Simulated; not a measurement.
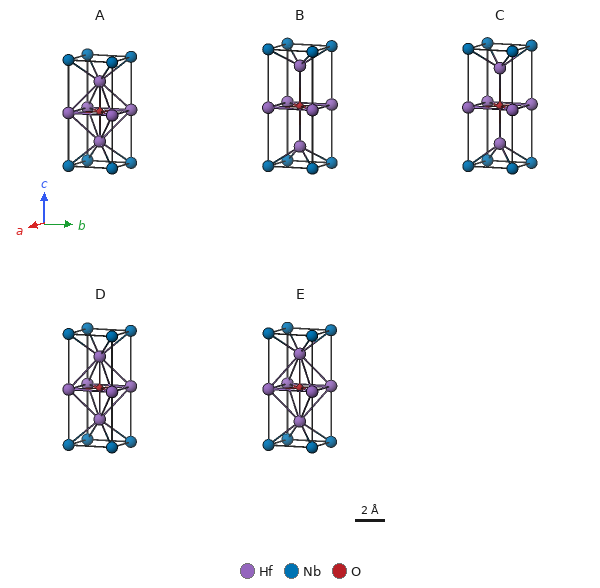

5 geometries from one relaxation of crystalline Hf3NbO (a generated structure, set up in P4/mmm) (coarse preliminary run), in shuffled order. Style: ball-and-stick. Shown: the cell of the calculation, slightly off an axis.

The calculation used an electronic-structure code, DFT PBE, scalar-relativistic, plane waves, PAW. (plane-wave cutoff 420 eV; k-point mesh 6 × 6 × 2; occupations gaussian; smearing width 0.1 eV; no spin polarisation; cell and atoms relaxed; force threshold 0.04 eV/Å; at most 70 steps)

**Put them in the order of the run, from the start to the converged end.**

B, C, E, A, D. They are steps 0, 1, 2, 3, 8, at +590 meV per atom, +222 meV per atom, +52.2 meV per atom, +24.4 meV per atom relative to the last. Over 7 accepted moves (8 points after the start) the energy falls by 590 meV per atom. The largest force component goes from 7.2 to 0.0077 eV/Å. Pressure: 4.12 GPa at the start and −0.02 GPa at the end. The SCF was repeated once at an unchanged geometry on a basis and grid sized afresh for the cell, which shifted the energy by 1.2 meV per atom at most. The largest moves relative to the cell, 0.49 Å, are those of Hf atoms. O and Nb stay in place. The volume changes by −8.6 %, with a = b 3.390 → 3.324 Å (−2.0 %), c 8.275 → 7.866 Å (−5.0 %). Near-neighbour distances that change, for instance: Hf–Hf 2.558 → 3.413 Å, Hf–O 2.858 → 2.226 Å, Hf–Hf 3.731 → 3.237 Å, Hf–Nb 2.717 → 2.905 Å. The space group stays P4/mmm (No. 123).

Limits of the set-up: the k-point mesh may be coarse for a cell with partly filled bands.

Run time: the PBE cell relaxation behind this (5 atoms in its input) took 87 s of wall time on one thread of Intel Xeon at 2.7 GHz, with a peak memory of 0.47 GiB. The command was `dft run input.yaml --threads 1 --pin off --max-ram 2560MiB --backend cpu --events-out ev --progress --plain --runs-dir out`. The host was shared with other jobs. The program was a development build.
